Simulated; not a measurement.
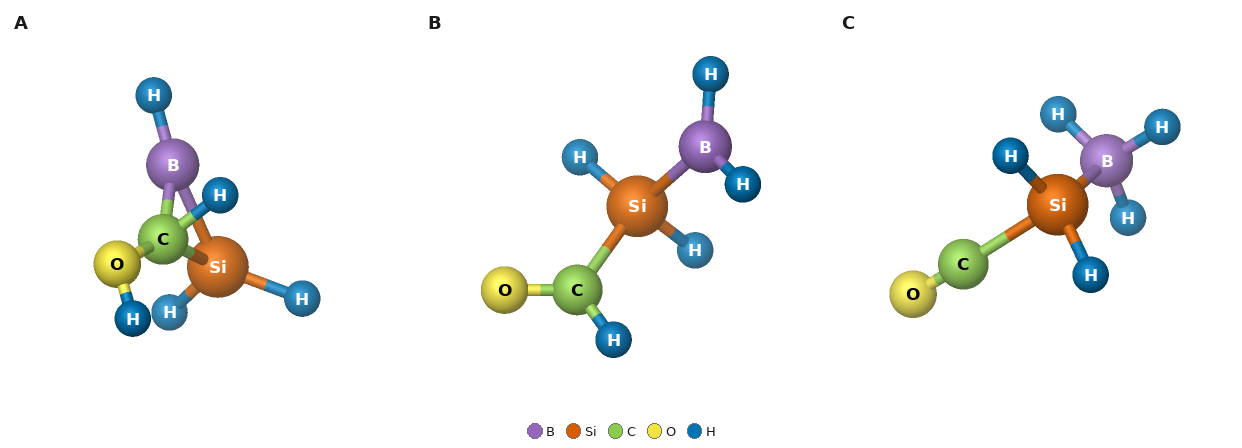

3 stationary structures of one formula. Geometries: PBE0-D4/def2-TZVP. Electronic energies: RHF-CCSD(T) (frozen core)/def2-TZVPP, without zero-point energy. No frequency run is at hand to confirm each as a minimum. Each is one conformer, not always the lowest.

Rank them by energy, lowest first.

C is lowest; B lies 22.7 kJ/mol above it, A lies 94.6 kJ/mol above it.

Timing: 3 timed runs behind this (CCSD(T)/def2-TZVPP; inputs of 9 atoms) needed 73 to 77 s of wall time each, on 2 threads of Arm Neoverse V2. The hosts were shared, so the times are rough. The program was a development build.
